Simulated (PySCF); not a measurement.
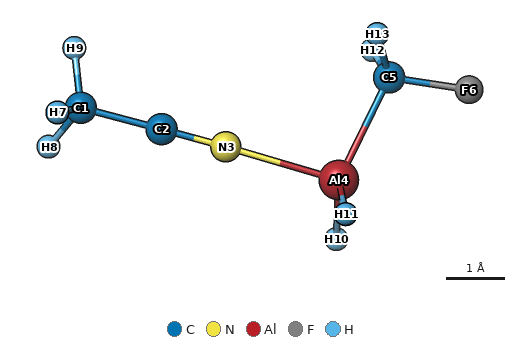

The structure as given in the input (ball-and-stick view, seen at a tilt; atoms are numbered from 1 in the order of the input). Sticks mark near contacts. Bond lengths as drawn: Al–C 2.00 Å, Al–H 1.60 Å, Al–N 2.04 Å, C–C 1.45 Å, C–F 1.40 Å, C–H 1.10 to 1.11 Å and C–N 1.15 Å.

## Two runs on C3H7AlFN

System: C3H7AlFN, SMILES CC#[N+][AlH2-][CH2]F.
Method of run A: GIAO PBE0/STO-3G NMR shielding, non-relativistic, gas phase (PySCF 2.14.0).

The geometry comes from this level: PBE0-D3(BJ)/def2-SVP. Text and figures count atoms from 1; the logs count them from 0 in places.

### The input, run A
```
{"job": {"kind": "nmr", "xc": "PBE0", "basis": "STO-3G", "pop": true}, "charge": 0, "multiplicity": 1}
C      2.968251     0.115840    -0.123280
C      1.566067    -0.153498    -0.346743
N      0.451118    -0.376283    -0.531228
Al    -1.514131    -0.813753    -0.848907
C     -2.364132     0.691843     0.164571
F     -3.750740     0.548185     0.043420
H      3.434183     0.456318    -1.059235
H      3.470153    -0.801121     0.218053
H      3.081769     0.895802     0.643288
H     -1.570071    -2.264371    -0.170737
H     -1.554215    -0.711828    -2.447332
H     -2.118490     0.700115     1.244697
H     -2.093785     1.695659    -0.217766
```

The first line tells a small driver script what to run in PySCF; the rest is the geometry in Å.

Command:
```bash
OMP_NUM_THREADS=1 python <driver script> task.json out
```

Hardware: 1 CPU thread, shared host.

### Output (run A)
```
coarse grid: 11376 points
cycle   1  E = -508.5299282523  dE =  3.344e-01  |g| = 6.179e-01  |ddm| = 4.380e+00
cycle   2  E = -508.2347620964  dE =  2.952e-01  |g| = 1.252e+00  |ddm| = 1.996e+00
cycle   3  E = -508.6587877692  dE = -4.240e-01  |g| = 1.202e-01  |ddm| = 1.271e+00
cycle   4  E = -508.6636160465  dE = -4.828e-03  |g| = 2.853e-02  |ddm| = 2.158e-01
cycle   5  E = -508.6638427793  dE = -2.267e-04  |g| = 8.691e-03  |ddm| = 3.961e-02
cycle   6  E = -508.6638664713  dE = -2.369e-05  |g| = 8.684e-04  |ddm| = 1.292e-02
cycle   7  E = -508.6638667859  dE = -3.146e-07  |g| = 2.204e-04  |ddm| = 2.175e-03
final grid: 105720 points
cycle   8  E = -508.6295575519  dE = -5.937e-06  |g| = 4.231e-03  |ddm| = 1.267e-02
cycle   9  E = -508.6295560925  dE =  1.459e-06  |g| = 4.926e-03  |ddm| = 1.076e-02
cycle  10  E = -508.6295624033  dE = -6.311e-06  |g| = 1.665e-03  |ddm| = 6.142e-03
cycle  11  E = -508.6295631038  dE = -7.004e-07  |g| = 1.080e-04  |ddm| = 1.569e-03
cycle  12  E = -508.6295631076  dE = -3.829e-09  |g| = 2.217e-05  |ddm| = 1.769e-04
cycle  13  E = -508.6295631077  dE = -1.437e-10  |g| = 4.527e-06  |ddm| = 3.369e-05
converged SCF energy = -508.6295631077

GIAO shielding tensors (ppm)
atom      isotropic    diamagn.    paramagn.     s11        s22        s33       span
  0 C      220.266     245.209     -24.943    212.611    212.654    235.534     22.923
  1 C      139.417     267.953    -128.536     72.591     73.604    272.056    199.465
  2 N      126.892     326.160    -199.269     28.430     29.660    322.586    294.157
  3 Al     448.621     782.900    -334.279    427.604    458.720    459.539     31.936
  4 C      180.741     252.012     -71.271    143.266    159.350    239.607     96.340
  5 F      475.461     449.659      25.802    421.435    476.416    528.531    107.097
  6 H       30.367      28.179       2.188     25.275     27.747     38.080     12.805
  7 H       30.356      28.394       1.962     25.257     27.728     38.081     12.824
  8 H       30.399      29.634       0.765     25.269     27.963     37.965     12.696
  9 H       31.354      32.267      -0.914     28.374     30.254     35.433      7.059
 10 H       31.366      31.789      -0.423     28.395     30.241     35.463      7.068
 11 H       31.589      32.914      -1.325     28.307     30.415     36.046      7.738
 12 H       31.590      32.212      -0.622     28.311     30.419     36.040      7.730
```

The input of run B differs as follows (lines with − go, lines with + come):
```diff
-"basis": "STO-3G"
+"basis": "cc-pVTZ"
```

What does this change do to the results?

The total energy of run B is 4131.7 kcal/mol lower, which measures the change of settings and not a stability. The HOMO goes from −2.57 to −6.60 eV. The LUMO goes from 1.89 to −1.04 eV. The dipole moment goes from 8.04 to 10.03 D. Of all shieldings, the largest change is that of N3, by −97.2 ppm. The SCF takes 14 iterations against 13. The basis functions go from 41 to 282.

### Output (run B)
```
coarse grid: 11376 points
cycle   1  E = -515.1392068010  dE =  3.146e-01  |g| = 5.731e-01  |ddm| = 6.895e+00
cycle   2  E = -515.0050495304  dE =  1.342e-01  |g| = 1.045e+00  |ddm| = 1.962e+00
cycle   3  E = -515.2055442176  dE = -2.005e-01  |g| = 1.792e-01  |ddm| = 1.215e+00
cycle   4  E = -515.2106171626  dE = -5.073e-03  |g| = 8.519e-02  |ddm| = 2.835e-01
cycle   5  E = -515.2119863644  dE = -1.369e-03  |g| = 1.491e-02  |ddm| = 9.963e-02
cycle   6  E = -515.2120246080  dE = -3.824e-05  |g| = 4.672e-03  |ddm| = 2.629e-02
cycle   7  E = -515.2120294949  dE = -4.887e-06  |g| = 6.156e-04  |ddm| = 8.024e-03
final grid: 105720 points
cycle   8  E = -515.2138024018  dE = -5.260e-05  |g| = 7.581e-03  |ddm| = 7.975e-02
cycle   9  E = -515.2137954041  dE =  6.998e-06  |g| = 9.954e-03  |ddm| = 2.559e-02
cycle  10  E = -515.2138146702  dE = -1.927e-05  |g| = 1.219e-03  |ddm| = 1.331e-02
cycle  11  E = -515.2138148980  dE = -2.279e-07  |g| = 2.800e-04  |ddm| = 1.775e-03
cycle  12  E = -515.2138149057  dE = -7.700e-09  |g| = 1.684e-04  |ddm| = 4.538e-04
cycle  13  E = -515.2138149112  dE = -5.501e-09  |g| = 5.314e-05  |ddm| = 2.253e-04
cycle  14  E = -515.2138149118  dE = -5.747e-10  |g| = 1.040e-05  |ddm| = 6.962e-05
converged SCF energy = -515.2138149118

GIAO shielding tensors (ppm)
atom      isotropic    diamagn.    paramagn.     s11        s22        s33       span
  0 C      186.897     243.109     -56.212    178.692    178.770    203.229     24.537
  1 C       62.687     276.766    -214.079    -39.433    -39.423    266.918    306.351
  2 N       29.733     314.971    -285.239   -118.771   -116.245    324.215    442.986
  3 Al     440.751     801.514    -360.763    402.976    445.589    473.690     70.714
  4 C      108.486     239.863    -131.377     49.384     80.626    195.447    146.063
  5 F      493.606     463.685      29.922    428.363    479.658    572.799    144.435
  6 H       29.179      27.630       1.550     24.549     27.070     35.920     11.371
  7 H       29.164      27.792       1.372     24.533     27.050     35.909     11.375
  8 H       29.226      28.853       0.372     24.510     27.328     35.839     11.329
  9 H       27.272      29.168      -1.896     24.859     25.825     31.132      6.274
 10 H       27.284      28.776      -1.492     24.879     25.813     31.161      6.282
 11 H       26.903      29.520      -2.617     22.940     26.234     31.535      8.595
 12 H       26.909      29.317      -2.408     22.944     26.240     31.544      8.601
```

### The two runs side by side

| quantity | run A | run B |
| --- | --- | --- |
| outcome | converged | converged |
| total energy (hartree) | −508.629563 | −515.213815 |
| HOMO (eV) | −2.57 | −6.60 |
| LUMO (eV) | 1.89 | −1.04 |
| dipole moment (D) | 8.04 | 10.03 |
| shielding of C1 (ppm) | 220.3 | 186.9 |
| shielding of C2 (ppm) | 139.4 | 62.7 |
| shielding of N3 (ppm) | 126.9 | 29.7 |
| shielding of Al4 (ppm) | 448.6 | 440.8 |
| shielding of C5 (ppm) | 180.7 | 108.5 |
| shielding of F6 (ppm) | 475.5 | 493.6 |
| shielding of H12 (ppm) | 31.6 | 26.9 |
| SCF iterations | 13 | 14 |
| basis functions | 41 | 282 |
| wall time (shared host) | 4.3 s | 43 s |

Hardware used for the timed runs behind this: one thread of Arm Neoverse V1. The machines were shared with other jobs.
